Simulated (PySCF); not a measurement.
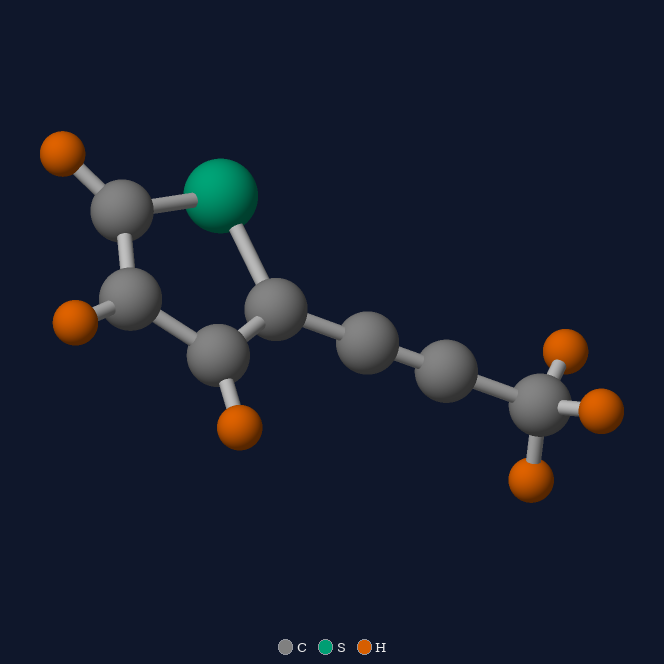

The picture comes from a calculation with PySCF.

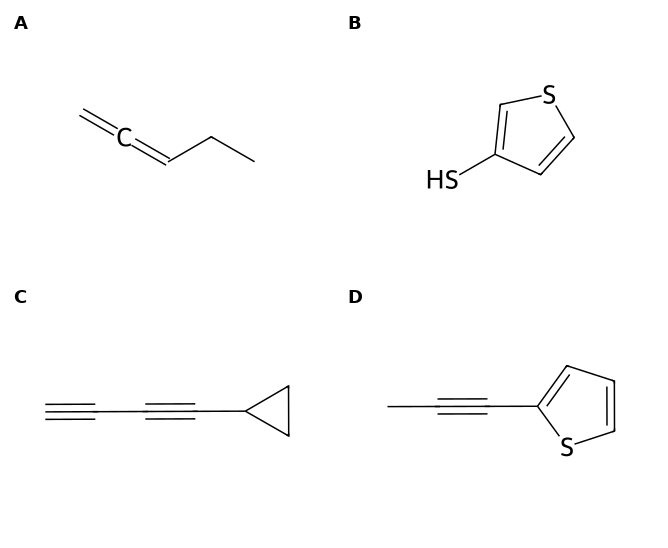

The first picture shows one of the molecules drawn in the second. Which?

Answer. D, `CC#Cc1cccs1`.

Run times: 4 timed runs behind this (inputs of 10 to 14 atoms) needed 30 s to 1.8 min of wall time each, on one thread (processor not recorded).
